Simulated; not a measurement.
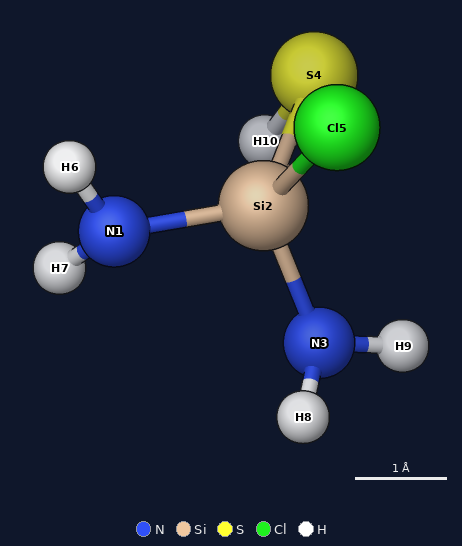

**Figure 1.** The input geometry (ball-and-stick view, seen at a tilt; atoms are numbered from 1 in the order of the input).

**Geometry relaxation, with input and output: SiN2H5SCl**

- system: SiN2H5SCl, SMILES N[Si](N)(S)Cl
- method: RKS r2SCAN-D4/def2-SVP

Figures and captions count atoms from 1; the log counts them from 0 in places.

**Input**
```yaml
crystal:
  periodic: [false, false, false]
  atoms:
    - { symbol: "N", position_ang: [-1.335339, 0.788452, -0.337053] }
    - { symbol: Si, position_ang: [0.182706, 0.273446, 0.306182] }
    - { symbol: "N", position_ang: [0.075998, -1.441406, 0.427394] }
    - { symbol: S, position_ang: [2.045308, 0.707132, -0.70666] }
    - { symbol: Cl, position_ang: [0.406266, 1.381844, 2.06952] }
    - { symbol: H, position_ang: [-1.570498, 1.782565, -0.283033] }
    - { symbol: H, position_ang: [-1.642567, 0.385039, -1.225891] }
    - { symbol: H, position_ang: [-0.75175, -1.849624, 0.870263] }
    - { symbol: H, position_ang: [0.921965, -1.972854, 0.644026] }
    - { symbol: H, position_ang: [1.751111, -0.105794, -1.761649] }
basis:
  gaussian: { orbitals: def2-SVP }
hamiltonian:
  xc: r2scan
  dispersion: d4
output:
  forces: true
relax:
  f_tol: 0.003
  max_steps: 120
```

Hardware: 1 thread of Arm Neoverse V2, 24 GiB of memory available, shared host.

Launch command:
```bash
dft run input.yaml --threads 1 --pin off --max-ram 2560MiB --backend cpu --events-out ev --progress --plain --runs-dir out
```

**The program's output**
```
The last accepted step is kept in [file] (removed where the run ends without a failure and the disk answers)
Engine: dft, aarch64-unknown-linux-gnu
Functional definition: r2SCAN
  parameter k0 = 0.174
  parameter k1 = 0.065
  parameter a1 = 4.9479
  exchange = r2scan_x(k0 = k0, k1 = k1, a1 = a1)
  correlation = r2scan_c
1230 factors; their error is unknown
mean field evaluation 1: about -34274.2874 eV, gradient 7.5e1 eV
mean field evaluation 2: about -34247.3011 eV, gradient 1.2e2 eV
mean field evaluation 4: about -34285.4126 eV, gradient 5.7e0 eV
mean field evaluation 8: about -34285.4994 eV, gradient 1.6e-1 eV
mean field evaluation 16: about -34285.4148 eV, gradient 4.3e-4 eV
mean field -34285.41478810 eV, -1259.9657539739 hartree, gradient 1.6e-5 eV, S^2 0.000000; 0 other end points of the search recorded, 0 dependent functions left out
the calculation of the forces begins
reference -34285.41479701 eV, -1259.9657543014 hartree; 33, 33 occupied and 74, 74 virtual orbitals, 1230 factors
relax step   1: F+E_penalty+E_count = -34285.48690609 eV  Δ(F+E_penalty+E_count) = +0.000e0 eV  max|allowed force component| = 3.003e-1 eV/Å  Δτ_max = 0.0000 Å  (30 SCF iters, accepted)
these checks for a lower state are left out or cut short: starts, cluster_reference, orbital_swaps, neighbouring_geometries, increment
1230 factors; their error is unknown
mean field -34285.42568261 eV, -1259.9661543396 hartree, gradient 1.8e-5 eV, S^2 0.000000; 0 other end points of the search recorded, 0 dependent functions left out
the calculation of the forces begins
reference -34285.42569150 eV, -1259.9661546663 hartree; 33, 33 occupied and 74, 74 virtual orbitals, 1230 factors
relax step   2: F+E_penalty+E_count = -34285.49794008 eV  Δ(F+E_penalty+E_count) = -1.103e-2 eV  max|allowed force component| = 1.558e-1 eV/Å  Δτ_max = 0.0167 Å  (31 SCF iters, accepted)
these checks for a lower state are left out or cut short: starts, cluster_reference, orbital_swaps, neighbouring_geometries, increment
1230 factors; their error is unknown
mean field evaluation 32: about -34285.4271 eV, gradient 1.8e-5 eV
mean field -34285.42709764 eV, -1259.9662063412 hartree, gradient 1.8e-5 eV, S^2 0.000000; 0 other end points of the search recorded, 0 dependent functions left out
the calculation of the forces begins
reference -34285.42710652 eV, -1259.9662066673 hartree; 33, 33 occupied and 74, 74 virtual orbitals, 1230 factors
relax step   3: F+E_penalty+E_count = -34285.49945679 eV  Δ(F+E_penalty+E_count) = -1.517e-3 eV  max|allowed force component| = 6.159e-2 eV/Å  Δτ_max = 0.0221 Å  (31 SCF iters, accepted)
these checks for a lower state are left out or cut short: starts, cluster_reference, orbital_swaps, neighbouring_geometries, increment
1230 factors; their error is unknown
mean field -34285.42781384 eV, -1259.9662326611 hartree, gradient 1.8e-5 eV, S^2 0.000000; 0 other end points of the search recorded, 0 dependent functions left out
the calculation of the forces begins
reference -34285.42782273 eV, -1259.9662329876 hartree; 33, 33 occupied and 74, 74 virtual orbitals, 1230 factors
relax step   4: F+E_penalty+E_count = -34285.50015715 eV  Δ(F+E_penalty+E_count) = -7.004e-4 eV  max|allowed force component| = 3.247e-2 eV/Å  Δτ_max = 0.0166 Å  (31 SCF iters, accepted)
these checks for a lower state are left out or cut short: starts, cluster_reference, orbital_swaps, neighbouring_geometries, increment
1230 factors; their error is unknown
mean field -34285.42791182 eV, -1259.9662362616 hartree, gradient 1.7e-5 eV, S^2 0.000000; 0 other end points of the search recorded, 0 dependent functions left out
the calculation of the forces begins
reference -34285.42792073 eV, -1259.9662365891 hartree; 33, 33 occupied and 74, 74 virtual orbitals, 1230 factors
relax step   5: F+E_penalty+E_count = -34285.50023744 eV  Δ(F+E_penalty+E_count) = -8.030e-5 eV  max|allowed force component| = 7.261e-2 eV/Å  Δτ_max = 0.0211 Å  (30 SCF iters, accepted)
these checks for a lower state are left out or cut short: starts, cluster_reference, orbital_swaps, neighbouring_geometries, increment
1230 factors; their error is unknown
mean field -34285.42832518 eV, -1259.9662514523 hartree, gradient 1.8e-5 eV, S^2 0.000000; 0 other end points of the search recorded, 0 dependent functions left out
the calculation of the forces begins
reference -34285.42833408 eV, -1259.9662517795 hartree; 33, 33 occupied and 74, 74 virtual orbitals, 1230 factors
relax step   6: F+E_penalty+E_count = -34285.50065222 eV  Δ(F+E_penalty+E_count) = -4.148e-4 eV  max|allowed force component| = 1.329e-2 eV/Å  Δτ_max = 0.0104 Å  (31 SCF iters, accepted)
these checks for a lower state are left out or cut short: starts, cluster_reference, orbital_swaps, neighbouring_geometries, increment
1230 factors; their error is unknown
mean field -34285.42835472 eV, -1259.9662525379 hartree, gradient 2.0e-5 eV, S^2 0.000000; 0 other end points of the search recorded, 0 dependent functions left out
the calculation of the forces begins
reference -34285.42836362 eV, -1259.9662528651 hartree; 33, 33 occupied and 74, 74 virtual orbitals, 1230 factors
relax step   7: F+E_penalty+E_count = -34285.50068377 eV  Δ(F+E_penalty+E_count) = -3.156e-5 eV  max|allowed force component| = 6.961e-3 eV/Å  Δτ_max = 0.0021 Å  (24 SCF iters, accepted)
these checks for a lower state are left out or cut short: starts, cluster_reference, orbital_swaps, neighbouring_geometries, increment
1230 factors; their error is unknown
mean field evaluation 64: about -34285.4284 eV, gradient 5.0e-4 eV
mean field -34285.42836312 eV, -1259.9662528467 hartree, gradient 1.3e-5 eV, S^2 0.000000; 0 other end points of the search recorded, 0 dependent functions left out
the calculation of the forces begins
reference -34285.42837202 eV, -1259.9662531739 hartree; 33, 33 occupied and 74, 74 virtual orbitals, 1230 factors
relax step   8: F+E_penalty+E_count = -34285.50069197 eV  Δ(F+E_penalty+E_count) = -8.195e-6 eV  max|allowed force component| = 4.682e-3 eV/Å  Δτ_max = 0.0016 Å  (24 SCF iters, accepted)
these checks for a lower state are left out or cut short: starts, cluster_reference, orbital_swaps, neighbouring_geometries, increment
1230 factors; their error is unknown
mean field -34285.42836405 eV, -1259.9662528807 hartree, gradient 7.9e-5 eV, S^2 0.000000; 0 other end points of the search recorded, 0 dependent functions left out
the calculation of the forces begins
reference -34285.42837295 eV, -1259.9662532079 hartree; 33, 33 occupied and 74, 74 virtual orbitals, 1230 factors
relax step   9: F+E_penalty+E_count = -34285.50069322 eV  Δ(F+E_penalty+E_count) = -1.255e-6 eV  max|allowed force component| = 2.251e-3 eV/Å  Δτ_max = 0.0004 Å  (20 SCF iters, accepted)
```

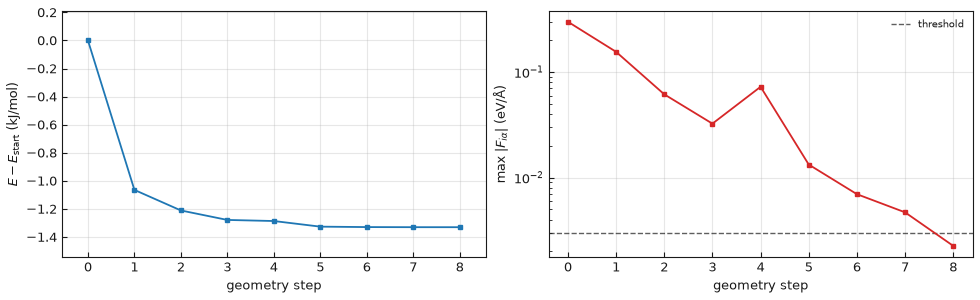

**Figure 2.** Progress of the relaxation, step by step (the first geometry is step 0 here and step 1 in the log).

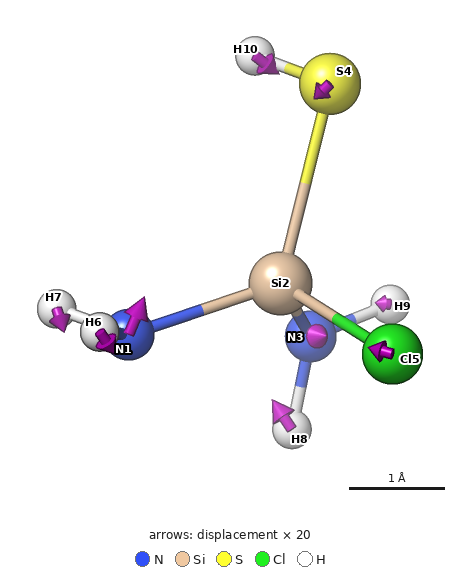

**Figure 3.** The starting structure with the displacements as pink arrows, magnified 20 times (ball-and-stick view, seen at a tilt). The two geometries are laid on each other by the best rigid fit. N1 moves most after the best rigid fit: 0.022 Å. Largest moves by element: N 0.022 Å, H 0.019 Å, Cl 0.014 Å, S 0.013 Å, Si 0.003 Å. Among the contacts that change: N1–Si2 1.727 → 1.713 Å, Si2–N3 1.722 → 1.709 Å, Si2–S4 2.164 → 2.152 Å, S4–H10 1.364 → 1.353 Å. The energy falls by 1.33 kJ/mol in 8 geometry steps. Largest force component: 0.3 eV/Å at the start, 0.0023 eV/Å at the end. (Atoms are counted from 1 in the order of the input.)

```
1230 factors; their error is unknown
mean field -34285.42836405 eV, -1259.9662528807 hartree, gradient 7.9e-5 eV, S^2 0.000000; 1 other end points of the search recorded, 0 dependent functions left out
the calculation of the forces begins
reference -34285.42837295 eV, -1259.9662532079 hartree; 33, 33 occupied and 74, 74 virtual orbitals, 1230 factors
Total energy: -34285.50070213 eV, -1259.9689112562 hartree
Atom 0 at    -1.314799     0.792722    -0.344364 Å, force     0.000451     0.000980     0.001439 eV/Å
Atom 1 at     0.183251     0.272708     0.303633 Å, force    -0.000267    -0.000631    -0.002251 eV/Å
Atom 2 at     0.081291    -1.428245     0.437491 Å, force     0.001527    -0.000875     0.000071 eV/Å
Atom 3 at     2.033349     0.703820    -0.708186 Å, force     0.000016     0.000461     0.000176 eV/Å
Atom 4 at     0.399725     1.380900     2.056687 Å, force    -0.000317     0.000212     0.000496 eV/Å
Atom 5 at    -1.573046     1.771998    -0.271243 Å, force    -0.000093    -0.000193    -0.000072 eV/Å
Atom 6 at    -1.649042     0.385947    -1.213200 Å, force    -0.000116    -0.000315    -0.000341 eV/Å
Atom 7 at    -0.747628    -1.846227     0.851517 Å, force    -0.001016     0.000435     0.000426 eV/Å
Atom 8 at     0.916692    -1.968683     0.638502 Å, force    -0.000330    -0.000072     0.000119 eV/Å
Atom 9 at     1.753408    -0.116141    -1.747738 Å, force     0.000144    -0.000004    -0.000064 eV/Å
Dipole moment:    -0.395238    -0.423114    -0.358919 e Å
```

**Trajectory as extended XYZ (Å, eV, eV/Å), 9 frames, from step=1 to step=9**
```
10
Properties=species:S:1:pos:R:3:forces:R:3 step=1 energy=-34285.48691
N    -1.3353    0.7885   -0.3371    0.2020   0.0943  -0.0973
Si    0.1827    0.2734    0.3062   -0.1559  -0.1321  -0.0365
N     0.0760   -1.4414    0.4274    0.0535   0.1063   0.1711
S     2.0453    0.7071   -0.7067   -0.2502  -0.1942  -0.1324
Cl    0.4063    1.3818    2.0695   -0.0333  -0.1042  -0.1514
H    -1.5705    1.7826   -0.2830    0.0551  -0.3003  -0.0322
H    -1.6426    0.3850   -1.2259    0.0739   0.1326   0.2557
H    -0.7518   -1.8496    0.8703    0.2494   0.1060  -0.1283
H     0.9220   -1.9729    0.6440   -0.2613   0.1367  -0.0525
H     1.7511   -0.1058   -1.7616    0.0669   0.1551   0.2039
10
Properties=species:S:1:pos:R:3:forces:R:3 step=2 energy=-34285.49794
N    -1.3278    0.7897   -0.3368    0.1524  -0.0029  -0.0070
Si    0.1820    0.2713    0.3066   -0.1558  -0.1152  -0.0663
N     0.0788   -1.4376    0.4290    0.0250   0.1283   0.0602
S     2.0294    0.7061   -0.7114   -0.0359  -0.0478  -0.0626
Cl    0.3975    1.3718    2.0648    0.0083  -0.0156  -0.0189
H    -1.5614    1.7786   -0.2831    0.0009  -0.0773  -0.0058
H    -1.6365    0.3889   -1.2203    0.0041   0.0369   0.0640
H    -0.7462   -1.8460    0.8648    0.0591   0.0163  -0.0341
H     0.9195   -1.9658    0.6498   -0.0687   0.0204  -0.0199
H     1.7477   -0.1082   -1.7603    0.0106   0.0569   0.0903
10
Properties=species:S:1:pos:R:3:forces:R:3 step=3 energy=-34285.49946
N    -1.3213    0.7882   -0.3408    0.0616  -0.0105   0.0026
Si    0.1820    0.2696    0.3019   -0.0371  -0.0077   0.0152
N     0.0793   -1.4334    0.4302    0.0258   0.0531   0.0003
S     2.0270    0.7128   -0.7102   -0.0180  -0.0265  -0.0175
Cl    0.4036    1.3672    2.0584   -0.0116   0.0213   0.0419
H    -1.5605    1.7732   -0.2814   -0.0183   0.0164   0.0026
H    -1.6346    0.3889   -1.2209   -0.0251  -0.0044  -0.0114
H    -0.7446   -1.8425    0.8624   -0.0157  -0.0154  -0.0026
H     0.9174   -1.9639    0.6459    0.0086  -0.0247  -0.0010
H     1.7350   -0.1114   -1.7425    0.0297  -0.0015  -0.0302
10
Properties=species:S:1:pos:R:3:forces:R:3 step=4 energy=-34285.50016
N    -1.3202    0.7892   -0.3400    0.0207   0.0049   0.0003
Si    0.1807    0.2707    0.3044   -0.0131  -0.0092  -0.0084
N     0.0795   -1.4310    0.4325    0.0106   0.0119   0.0096
S     2.0241    0.7089   -0.7137    0.0325   0.0197   0.0107
Cl    0.3997    1.3685    2.0626    0.0025   0.0113   0.0053
H    -1.5627    1.7733   -0.2791   -0.0183   0.0144   0.0028
H    -1.6372    0.3880   -1.2178   -0.0185  -0.0040  -0.0106
H    -0.7460   -1.8423    0.8593   -0.0141  -0.0161   0.0014
H     0.9168   -1.9631    0.6468    0.0092  -0.0217  -0.0022
H     1.7485   -0.1133   -1.7519   -0.0114  -0.0112  -0.0090
10
Properties=species:S:1:pos:R:3:forces:R:3 step=5 energy=-34285.50024
N    -1.3158    0.7982   -0.3455    0.0044  -0.0726  -0.0189
Si    0.1798    0.2702    0.3018    0.0152   0.0337   0.0359
N     0.0837   -1.4306    0.4414   -0.0474   0.0369  -0.0231
S     2.0326    0.6997   -0.7037    0.0148   0.0050  -0.0175
Cl    0.4007    1.3853    2.0519   -0.0082  -0.0144  -0.0060
H    -1.5740    1.7769   -0.2713    0.0066   0.0173   0.0101
H    -1.6571    0.3896   -1.2110    0.0031   0.0054   0.0076
H    -0.7456   -1.8553    0.8473    0.0016  -0.0014   0.0084
H     0.9213   -1.9681    0.6391    0.0109  -0.0080   0.0040
H     1.7576   -0.1171   -1.7470   -0.0010  -0.0020  -0.0006
10
Properties=species:S:1:pos:R:3:forces:R:3 step=6 energy=-34285.50065
N    -1.3169    0.7928   -0.3431    0.0051  -0.0111  -0.0130
Si    0.1819    0.2714    0.3030   -0.0012   0.0089   0.0133
N     0.0807   -1.4298    0.4373   -0.0021   0.0074  -0.0011
S     2.0314    0.7045   -0.7088    0.0021  -0.0008  -0.0022
Cl    0.3998    1.3784    2.0572   -0.0010  -0.0030  -0.0051
H    -1.5705    1.7736   -0.2733   -0.0012   0.0002   0.0023
H    -1.6475    0.3875   -1.2144   -0.0024   0.0039   0.0066
H    -0.7471   -1.8475    0.8541    0.0044   0.0007  -0.0017
H     0.9177   -1.9670    0.6404   -0.0025  -0.0062   0.0000
H     1.7536   -0.1150   -1.7492   -0.0013  -0.0001   0.0009
10
Properties=species:S:1:pos:R:3:forces:R:3 step=7 energy=-34285.50068
N    -1.3156    0.7927   -0.3439    0.0006  -0.0024  -0.0040
Si    0.1825    0.2721    0.3035    0.0006   0.0070   0.0054
N     0.0809   -1.4288    0.4376    0.0027   0.0007  -0.0016
S     2.0323    0.7041   -0.7084    0.0018  -0.0003  -0.0007
Cl    0.4000    1.3799    2.0571   -0.0017  -0.0021  -0.0036
H    -1.5720    1.7726   -0.2722   -0.0005  -0.0002   0.0009
H    -1.6481    0.3867   -1.2139   -0.0012   0.0011   0.0025
H    -0.7473   -1.8471    0.8528    0.0001   0.0003   0.0003
H     0.9172   -1.9677    0.6389   -0.0016  -0.0040   0.0007
H     1.7534   -0.1157   -1.7483   -0.0007  -0.0001   0.0001
10
Properties=species:S:1:pos:R:3:forces:R:3 step=8 energy=-34285.50069
N    -1.3148    0.7928   -0.3442   -0.0006   0.0008  -0.0010
Si    0.1833    0.2726    0.3034   -0.0019   0.0015   0.0016
N     0.0811   -1.4282    0.4378    0.0047  -0.0016  -0.0020
S     2.0335    0.7038   -0.7083   -0.0006  -0.0001   0.0007
Cl    0.3994    1.3809    2.0566    0.0010   0.0002  -0.0001
H    -1.5729    1.7721   -0.2712    0.0003  -0.0004   0.0002
H    -1.6492    0.3860   -1.2130   -0.0005  -0.0002  -0.0006
H    -0.7477   -1.8465    0.8516   -0.0014   0.0011   0.0009
H     0.9167   -1.9685    0.6384   -0.0010  -0.0011   0.0004
H     1.7537   -0.1161   -1.7479    0.0000  -0.0001  -0.0001
10
Properties=species:S:1:pos:R:3:forces:R:3 step=9 energy=-34285.50069
N    -1.3148    0.7927   -0.3444    0.0005   0.0010   0.0014
Si    0.1833    0.2727    0.3036   -0.0003  -0.0006  -0.0023
N     0.0813   -1.4282    0.4375    0.0015  -0.0009   0.0001
S     2.0333    0.7038   -0.7082    0.0000   0.0005   0.0002
Cl    0.3997    1.3809    2.0567   -0.0003   0.0002   0.0005
H    -1.5730    1.7720   -0.2712   -0.0001  -0.0002  -0.0001
H    -1.6490    0.3859   -1.2132   -0.0001  -0.0003  -0.0003
H    -0.7476   -1.8462    0.8515   -0.0010   0.0004   0.0004
H     0.9167   -1.9687    0.6385   -0.0003  -0.0001   0.0001
H     1.7534   -0.1161   -1.7477    0.0001   0.0000  -0.0001
```

**Results in brief**

```tsv
quantity	value
outcome	converged
total energy	−34285.5007 eV
mean-field energy	−34285.4284 eV
largest force (length of the vector) at the end	0.002 eV/Å
wall time	86 s
peak memory	0.17 GiB
```
